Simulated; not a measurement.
C2H3BeN: geometry relaxation

C2H3BeN, computed with RKS B3LYP-D4/def2-TZVPP.

Figures and captions count atoms from 1; the log counts them from 0 in places.

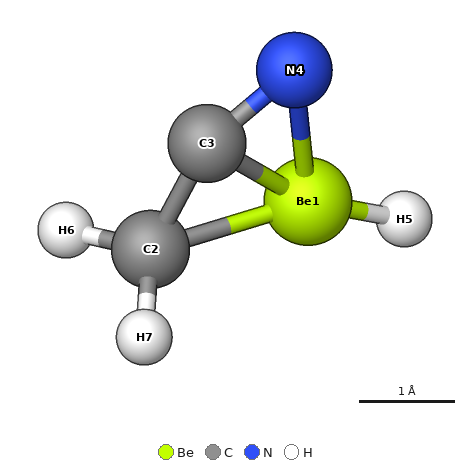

*The input geometry (ball-and-stick view, seen at a tilt; atoms are numbered from 1 in the order of the input). Sticks mark near contacts.*

## The input
```yaml
crystal:
  periodic: [false, false, false]
  atoms:
    - { symbol: Be, position_ang: [1.13374775, 0.23669273, -0.16283288] }
    - { symbol: C, position_ang: [0.08960751, -1.21530722, 0.31936193] }
    - { symbol: C, position_ang: [-0.60730859, -0.0177681, 0.05807514] }
    - { symbol: "N", position_ang: [-0.59280035, 1.14406854, -0.25592781] }
    - { symbol: H, position_ang: [2.33783085, 0.76614971, -0.41112504] }
    - { symbol: H, position_ang: [-0.04302459, -2.03093053, -0.41345355] }
    - { symbol: H, position_ang: [0.11294742, -1.55077514, 1.37139221] }
basis:
  gaussian: { orbitals: def2-TZVPP }
hamiltonian:
  xc: { name: B3LYP }
  dispersion: d4
relax:
  f_tol: 0.002
  max_steps: 150
```

Run on 4 threads of AMD EPYC (Zen 3), 32 GiB of memory available, shared host.

Command:
```bash
dft run input.yaml --threads 4 --pin off --max-ram 10240MiB --backend cpu --events-out ev --progress --plain --runs-dir out
```

## Output
```
The last accepted step is kept in [file] (removed where the run ends without a failure and the disk answers)
Engine: dft, x86_64-unknown-linux-gnu
Functional definition: B3LYP
  parameter a0 = 0.2
  parameter ax = 0.72
  parameter ac = 0.81
  exchange = (1 - a0 - ax)*slater_x + ax*b88_x + a0*exact_x
  correlation = (1 - ac)*vwn_rpa_c + ac*lyp_c
833 factors; their error is unknown
mean field evaluation 1: about -4008.7531 eV, gradient 5.2e1 eV
mean field evaluation 2: about -4005.7660 eV, gradient 6.2e1 eV
mean field evaluation 4: about -4014.6665 eV, gradient 4.6e0 eV
mean field evaluation 8: about -4014.7169 eV, gradient 3.7e-1 eV
mean field -4014.71706351 eV, -147.5381308109 hartree, gradient 5.0e-5 eV, S^2 0.000000; 0 other end points of the search recorded, 0 dependent functions left out
the calculation of the forces begins
reference -4014.71731266 eV, -147.5381399671 hartree; 13, 13 occupied and 141, 141 virtual orbitals, 833 factors
relax step   1: F+E_penalty+E_count = -4014.89544154 eV  Δ(F+E_penalty+E_count) = +0.000e0 eV  max|allowed force component| = 2.077e0 eV/Å  Δτ_max = 0.0000 Å  (27 SCF iters, accepted)
these checks for a lower state are left out or cut short: starts, cluster_reference, orbital_swaps, neighbouring_geometries, increment
833 factors; their error is unknown
mean field evaluation 16: about -4014.7471 eV, gradient 2.4e0 eV
mean field -4014.75780000 eV, -147.5396278496 hartree, gradient 2.0e-5 eV, S^2 0.000000; 0 other end points of the search recorded, 0 dependent functions left out
the calculation of the forces begins
reference -4014.75804845 eV, -147.5396369798 hartree; 13, 13 occupied and 141, 141 virtual orbitals, 833 factors
relax step   2: F+E_penalty+E_count = -4014.93701233 eV  Δ(F+E_penalty+E_count) = -4.157e-2 eV  max|allowed force component| = 2.570e-1 eV/Å  Δτ_max = 0.0226 Å  (34 SCF iters, accepted)
these checks for a lower state are left out or cut short: starts, cluster_reference, orbital_swaps, neighbouring_geometries, increment
833 factors; their error is unknown
mean field -4014.75938203 eV, -147.5396859879 hartree, gradient 1.9e-5 eV, S^2 0.000000; 0 other end points of the search recorded, 0 dependent functions left out
the calculation of the forces begins
reference -4014.75963017 eV, -147.5396951070 hartree; 13, 13 occupied and 141, 141 virtual orbitals, 833 factors
relax step   3: F+E_penalty+E_count = -4014.93885192 eV  Δ(F+E_penalty+E_count) = -1.840e-3 eV  max|allowed force component| = 3.576e-2 eV/Å  Δτ_max = 0.0066 Å  (35 SCF iters, accepted)
these checks for a lower state are left out or cut short: starts, cluster_reference, orbital_swaps, neighbouring_geometries, increment
833 factors; their error is unknown
mean field evaluation 32: about -4014.7592 eV, gradient 3.6e-1 eV
mean field -4014.75939307 eV, -147.5396863935 hartree, gradient 1.9e-5 eV, S^2 0.000000; 0 other end points of the search recorded, 0 dependent functions left out
the calculation of the forces begins
reference -4014.75964120 eV, -147.5396955122 hartree; 13, 13 occupied and 141, 141 virtual orbitals, 833 factors
relax step   4: F+E_penalty+E_count = -4014.93890735 eV  Δ(F+E_penalty+E_count) = -5.543e-5 eV  max|allowed force component| = 1.522e-2 eV/Å  Δτ_max = 0.0016 Å  (34 SCF iters, accepted)
these checks for a lower state are left out or cut short: starts, cluster_reference, orbital_swaps, neighbouring_geometries, increment
833 factors; their error is unknown
mean field -4014.75936347 eV, -147.5396853058 hartree, gradient 1.9e-5 eV, S^2 0.000000; 0 other end points of the search recorded, 0 dependent functions left out
the calculation of the forces begins
reference -4014.75961162 eV, -147.5396944251 hartree; 13, 13 occupied and 141, 141 virtual orbitals, 833 factors
relax step   5: F+E_penalty+E_count = -4014.93892186 eV  Δ(F+E_penalty+E_count) = -1.451e-5 eV  max|allowed force component| = 1.381e-2 eV/Å  Δτ_max = 0.0016 Å  (35 SCF iters, accepted)
these checks for a lower state are left out or cut short: starts, cluster_reference, orbital_swaps, neighbouring_geometries, increment
833 factors; their error is unknown
mean field -4014.75934910 eV, -147.5396847779 hartree, gradient 1.9e-5 eV, S^2 0.000000; 0 other end points of the search recorded, 0 dependent functions left out
the calculation of the forces begins
reference -4014.75959726 eV, -147.5396938975 hartree; 13, 13 occupied and 141, 141 virtual orbitals, 833 factors
relax step   6: F+E_penalty+E_count = -4014.93893427 eV  Δ(F+E_penalty+E_count) = -1.241e-5 eV  max|allowed force component| = 7.779e-3 eV/Å  Δτ_max = 0.0010 Å  (35 SCF iters, accepted)
these checks for a lower state are left out or cut short: starts, cluster_reference, orbital_swaps, neighbouring_geometries, increment
833 factors; their error is unknown
mean field -4014.75933194 eV, -147.5396841470 hartree, gradient 1.9e-5 eV, S^2 0.000000; 0 other end points of the search recorded, 0 dependent functions left out
the calculation of the forces begins
reference -4014.75958011 eV, -147.5396932671 hartree; 13, 13 occupied and 141, 141 virtual orbitals, 833 factors
relax step   7: F+E_penalty+E_count = -4014.93894586 eV  Δ(F+E_penalty+E_count) = -1.160e-5 eV  max|allowed force component| = 1.152e-2 eV/Å  Δτ_max = 0.0016 Å  (34 SCF iters, accepted)
these checks for a lower state are left out or cut short: starts, cluster_reference, orbital_swaps, neighbouring_geometries, increment
833 factors; their error is unknown
mean field evaluation 64: about -4014.7593 eV, gradient 1.9e-5 eV
mean field -4014.75928870 eV, -147.5396825583 hartree, gradient 1.9e-5 eV, S^2 0.000000; 0 other end points of the search recorded, 0 dependent functions left out
the calculation of the forces begins
reference -4014.75953691 eV, -147.5396916797 hartree; 13, 13 occupied and 141, 141 virtual orbitals, 833 factors
relax step   8: F+E_penalty+E_count = -4014.93896832 eV  Δ(F+E_penalty+E_count) = -2.245e-5 eV  max|allowed force component| = 1.123e-2 eV/Å  Δτ_max = 0.0043 Å  (35 SCF iters, accepted)
these checks for a lower state are left out or cut short: starts, cluster_reference, orbital_swaps, neighbouring_geometries, increment
833 factors; their error is unknown
mean field -4014.73024557 eV, -147.5386152427 hartree, gradient 1.9e-5 eV, S^2 0.000000; 0 other end points of the search recorded, 0 dependent functions left out
the calculation of the forces begins
reference -4014.73049384 eV, -147.5386243666 hartree; 13, 13 occupied and 141, 141 virtual orbitals, 833 factors
relax step   9: F+E_penalty+E_count = -4014.91026641 eV  Δ(F+E_penalty+E_count) = +2.870e-2 eV  max|allowed force component| = 1.822e0 eV/Å  Δτ_max = 0.0224 Å  (32 SCF iters, rejected (line search))
these checks for a lower state are left out or cut short: starts, cluster_reference, orbital_swaps, neighbouring_geometries, increment
833 factors; their error is unknown
mean field -4014.75926657 eV, -147.5396817447 hartree, gradient 1.9e-5 eV, S^2 0.000000; 0 other end points of the search recorded, 0 dependent functions left out
the calculation of the forces begins
reference -4014.75951481 eV, -147.5396908674 hartree; 13, 13 occupied and 141, 141 virtual orbitals, 833 factors
relax step  10: F+E_penalty+E_count = -4014.93898159 eV  Δ(F+E_penalty+E_count) = -1.327e-5 eV  max|allowed force component| = 3.390e-3 eV/Å  Δτ_max = 0.0031 Å  (35 SCF iters, accepted)
these checks for a lower state are left out or cut short: starts, cluster_reference, orbital_swaps, neighbouring_geometries, increment
833 factors; their error is unknown
mean field -4014.75926792 eV, -147.5396817947 hartree, gradient 1.9e-5 eV, S^2 0.000000; 0 other end points of the search recorded, 0 dependent functions left out
the calculation of the forces begins
reference -4014.75951617 eV, -147.5396909174 hartree; 13, 13 occupied and 141, 141 virtual orbitals, 833 factors
relax step  11: F+E_penalty+E_count = -4014.93898213 eV  Δ(F+E_penalty+E_count) = -5.410e-7 eV  max|allowed force component| = 1.728e-3 eV/Å  Δτ_max = 0.0004 Å  (34 SCF iters, accepted)
833 factors; their error is unknown
mean field evaluation 96: about -4014.7023 eV, gradient 5.0e0 eV
```

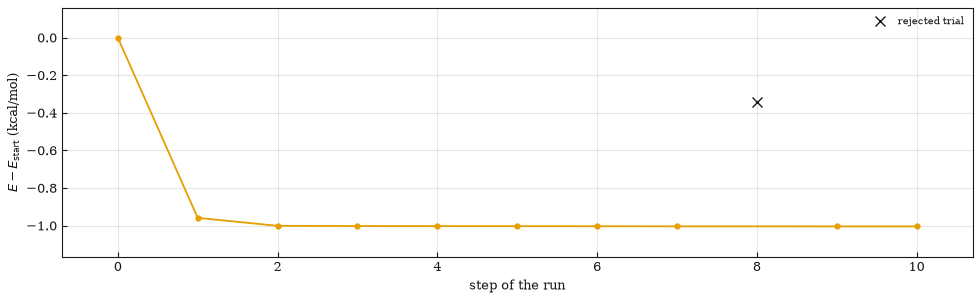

*Progress of the relaxation, step by step (the first geometry is step 0 here and step 1 in the log).*

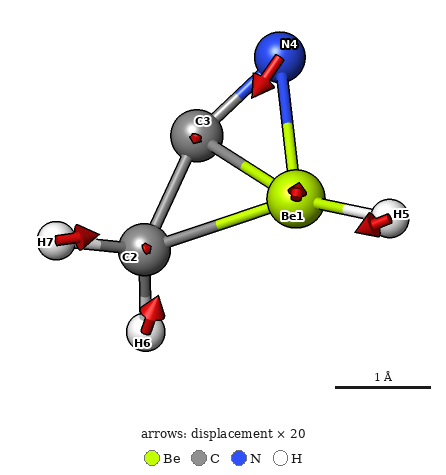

*The starting structure with the displacements as red arrows, magnified 20 times (ball-and-stick view, seen at a tilt). The two geometries are laid on each other by the best rigid fit.*

The energy falls by 1.00 kcal/mol in 10 geometry steps. Largest force component: 2.1 eV/Å at the start, 0.0017 eV/Å at the end. The line search rejected the trial step at point 8 (counted from 0) and went back. The largest move after the best rigid fit is that of N4, 0.027 Å. By element the largest moves are N 0.027 Å, H 0.025 Å, Be 0.011 Å, C 0.005 Å. Among the contacts that change: Be1–N4 1.953 → 1.923 Å, C3–N4 1.204 → 1.182 Å, C2–H6 1.104 → 1.083 Å, Be1–H5 1.339 → 1.325 Å. (Atoms are counted from 1 in the order of the input.)

```
mean field -4014.75926792 eV, -147.5396817947 hartree, gradient 1.9e-5 eV, S^2 0.000000; 1 other end points of the search recorded, 0 dependent functions left out
the calculation of the forces begins
reference -4014.75951617 eV, -147.5396909174 hartree; 13, 13 occupied and 141, 141 virtual orbitals, 833 factors
Total energy: -4014.93923037 eV, -147.5462952925 hartree
Atom 0 at     1.125961     0.244080    -0.164271 Å, force     0.000027     0.000026     0.000060 eV/Å
Atom 1 at     0.091512    -1.211349     0.318055 Å, force    -0.000528    -0.000756     0.000233 eV/Å
Atom 2 at    -0.604406    -0.022059     0.058930 Å, force     0.000559     0.001639    -0.000416 eV/Å
Atom 3 at    -0.584927     1.118649    -0.249752 Å, force    -0.000223    -0.001728     0.000402 eV/Å
Atom 4 at     2.327076     0.748138    -0.405132 Å, force    -0.000009     0.000031    -0.000021 eV/Å
Atom 5 at    -0.038938    -2.008756    -0.403349 Å, force     0.000095     0.000503     0.000251 eV/Å
Atom 6 at     0.114722    -1.536573     1.351009 Å, force     0.000079     0.000285    -0.000509 eV/Å
Dipole moment:    -0.185315    -0.565751     0.168484 e Å
```

## Trajectory as extended XYZ (Å, eV, eV/Å), 11 frames, from step=1 to step=11
```
7
Properties=species:S:1:pos:R:3:forces:R:3 step=1 energy=-4014.89544
Be    1.1337    0.2367   -0.1628    0.1017   0.1232  -0.0423
C     0.0896   -1.2153    0.3194   -0.1272  -0.3483   0.1048
C    -0.6073   -0.0178    0.0581    0.0768   1.6419  -0.4488
N    -0.5928    1.1441   -0.2559    0.1032  -2.0766   0.5500
H     2.3378    0.7661   -0.4111   -0.1769  -0.1067   0.0445
H    -0.0430   -2.0309   -0.4135    0.0587   0.5298   0.4412
H     0.1129   -1.5508    1.3714   -0.0363   0.2367  -0.6494
7
Properties=species:S:1:pos:R:3:forces:R:3 step=2 energy=-4014.93701
Be    1.1351    0.2378   -0.1633   -0.0288  -0.0024   0.0029
C     0.0931   -1.2101    0.3176   -0.0081  -0.1671   0.0457
C    -0.6064   -0.0204    0.0587    0.0461   0.2265  -0.0652
N    -0.5934    1.1222   -0.2500    0.0190  -0.2570   0.0677
H     2.3334    0.7557   -0.4078   -0.0487  -0.0234   0.0107
H    -0.0424   -2.0134   -0.4053    0.0239   0.1536   0.1250
H     0.1117   -1.5397    1.3556   -0.0033   0.0698  -0.1868
7
Properties=species:S:1:pos:R:3:forces:R:3 step=3 energy=-4014.93885
Be    1.1335    0.2361   -0.1627   -0.0358  -0.0119   0.0063
C     0.0940   -1.2097    0.3174    0.0096  -0.0006  -0.0008
C    -0.6056   -0.0206    0.0587    0.0183  -0.0060   0.0000
N    -0.5926    1.1193   -0.2493    0.0070   0.0150  -0.0046
H     2.3292    0.7515   -0.4063   -0.0021  -0.0003   0.0003
H    -0.0404   -2.0080   -0.4022    0.0007  -0.0005  -0.0093
H     0.1129   -1.5365    1.3499    0.0023   0.0043   0.0080
7
Properties=species:S:1:pos:R:3:forces:R:3 step=4 energy=-4014.93891
Be    1.1323    0.2354   -0.1625   -0.0152  -0.0010   0.0015
C     0.0941   -1.2096    0.3174    0.0033   0.0009  -0.0006
C    -0.6053   -0.0203    0.0586    0.0033  -0.0061   0.0013
N    -0.5920    1.1196   -0.2494    0.0077   0.0036  -0.0016
H     2.3280    0.7506   -0.4059    0.0007   0.0002  -0.0001
H    -0.0398   -2.0076   -0.4028   -0.0002   0.0001  -0.0039
H     0.1137   -1.5359    1.3501    0.0004   0.0021   0.0033
7
Properties=species:S:1:pos:R:3:forces:R:3 step=5 energy=-4014.93892
Be    1.1314    0.2356   -0.1625   -0.0129   0.0026   0.0004
C     0.0940   -1.2096    0.3174   -0.0010  -0.0044   0.0012
C    -0.6058   -0.0205    0.0586    0.0138   0.0003  -0.0013
N    -0.5904    1.1196   -0.2496   -0.0006   0.0007  -0.0001
H     2.3272    0.7505   -0.4058    0.0020  -0.0005   0.0000
H    -0.0395   -2.0076   -0.4029   -0.0008   0.0001  -0.0020
H     0.1141   -1.5358    1.3502   -0.0005   0.0012   0.0018
7
Properties=species:S:1:pos:R:3:forces:R:3 step=6 energy=-4014.93893
Be    1.1306    0.2362   -0.1626   -0.0007   0.0064  -0.0016
C     0.0941   -1.2099    0.3175   -0.0078  -0.0011   0.0009
C    -0.6053   -0.0206    0.0586    0.0073  -0.0063   0.0011
N    -0.5895    1.1195   -0.2496   -0.0005   0.0013  -0.0003
H     2.3268    0.7505   -0.4058    0.0005  -0.0015   0.0004
H    -0.0396   -2.0077   -0.4030    0.0006   0.0007   0.0000
H     0.1140   -1.5359    1.3504    0.0006   0.0006  -0.0004
7
Properties=species:S:1:pos:R:3:forces:R:3 step=7 energy=-4014.93895
Be    1.1296    0.2374   -0.1628    0.0051   0.0073  -0.0024
C     0.0938   -1.2102    0.3176   -0.0103   0.0033   0.0000
C    -0.6051   -0.0208    0.0587    0.0043  -0.0115   0.0027
N    -0.5885    1.1194   -0.2497   -0.0004   0.0019  -0.0005
H     2.3266    0.7501   -0.4056   -0.0001  -0.0017   0.0004
H    -0.0395   -2.0079   -0.4032    0.0009   0.0008   0.0015
H     0.1141   -1.5359    1.3505    0.0005  -0.0002  -0.0018
7
Properties=species:S:1:pos:R:3:forces:R:3 step=8 energy=-4014.93897
Be    1.1273    0.2409   -0.1635    0.0108   0.0063  -0.0025
C     0.0928   -1.2110    0.3178   -0.0109   0.0072  -0.0009
C    -0.6046   -0.0214    0.0588   -0.0008  -0.0112   0.0031
N    -0.5863    1.1190   -0.2497   -0.0002   0.0003  -0.0001
H     2.3266    0.7490   -0.4053   -0.0009  -0.0013   0.0004
H    -0.0392   -2.0083   -0.4035    0.0012   0.0001   0.0028
H     0.1145   -1.5361    1.3509    0.0008  -0.0014  -0.0028
7
Properties=species:S:1:pos:R:3:forces:R:3 step=9 energy=-4014.91027 accepted=F
Be    1.1335    0.2481   -0.1655   -0.3329   0.0405   0.0155
C     0.0757   -1.1967    0.3156    0.5957  -1.4744   0.3380
C    -0.5995   -0.0367    0.0625   -0.3688   1.8220  -0.4578
N    -0.5861    1.1123   -0.2483   -0.0257  -0.5982   0.1647
H     2.3286    0.7469   -0.4050    0.1162   0.0208  -0.0151
H    -0.0376   -2.0063   -0.4018    0.0158   0.1167   0.0517
H     0.1163   -1.5355    1.3481   -0.0003   0.0727  -0.0969
7
Properties=species:S:1:pos:R:3:forces:R:3 step=10 energy=-4014.93898
Be    1.1261    0.2437   -0.1642    0.0012   0.0011  -0.0005
C     0.0915   -1.2113    0.3180   -0.0003  -0.0023   0.0007
C    -0.6044   -0.0220    0.0589    0.0004  -0.0034   0.0009
N    -0.5848    1.1187   -0.2498   -0.0011   0.0026  -0.0006
H     2.3269    0.7484   -0.4052    0.0003  -0.0005   0.0001
H    -0.0390   -2.0088   -0.4034    0.0000   0.0018   0.0017
H     0.1148   -1.5365    1.3511   -0.0005   0.0006  -0.0023
7
Properties=species:S:1:pos:R:3:forces:R:3 step=11 energy=-4014.93898
Be    1.1260    0.2441   -0.1643    0.0000   0.0000   0.0001
C     0.0915   -1.2113    0.3181   -0.0005  -0.0008   0.0002
C    -0.6044   -0.0221    0.0589    0.0006   0.0016  -0.0004
N    -0.5849    1.1186   -0.2498   -0.0002  -0.0017   0.0004
H     2.3271    0.7481   -0.4051    0.0000   0.0000   0.0000
H    -0.0389   -2.0088   -0.4033    0.0001   0.0005   0.0003
H     0.1147   -1.5366    1.3510    0.0001   0.0003  -0.0005
```

## Key numbers

```tsv
quantity	value
outcome	converged
total energy	−4014.9392 eV
mean-field energy	−4014.7595 eV
SCF solution under orbital rotations	stable
largest force (length of the vector) at the end	0.002 eV/Å
wall time	18 s (CPU time 62 s)
peak memory	0.28 GiB
```
